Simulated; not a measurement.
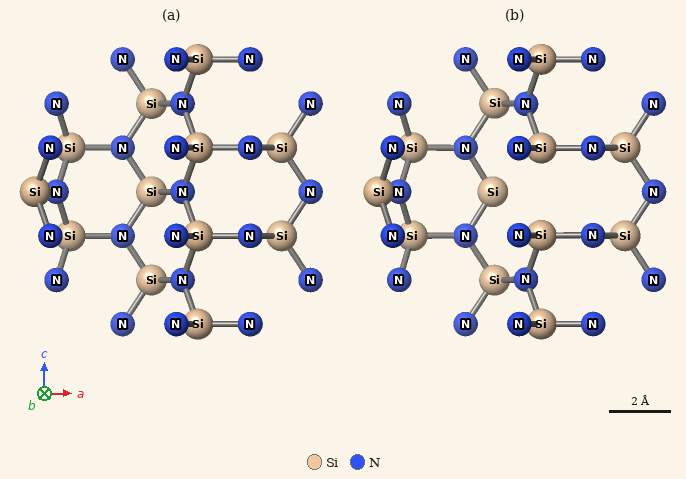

Left: perfect Si$_{3}$N$_{4}$. Right: the same region with one point defect, after relaxing the atoms in a supercell of 42 sites. Style: ball-and-stick. Shown: the atoms within 5.4 Å of one point, in a slice 5.0 Å thick across the line of sight, along the b axis.

Method: DFT, PBEsol, PAW, plane waves. Set-up: plane-wave cutoff 420 eV; k-point mesh 1 × 1 × 1; mesh shifted by (0.25, 0.25, 0.25); collinear spin. Fermi-Dirac smearing of 0.01 eV. A uniform background neutralises the charged cell. The axes drawn are those of the host's conventional cell.

Question: Which defect is it?

Answer: A nitrogen atom is taken out (a vacancy).

The charge state of the cell is +1.

Question: How does the lattice respond?

Answer: Around the empty N site the host had 3 Si at 1.74 Å; after relaxation the nearest atoms are 3 Si at 1.72 to 1.84 Å. Of the host's atoms, a silicon atom moves furthest from its site, by 0.10 Å. The cell ends without a net magnetic moment.

Limits of the set-up: the periodic images lie only 7.6 Å apart, so the values are limited by the cell's size; the cell is charged, on a uniform background, and energies carry no finite-size correction.
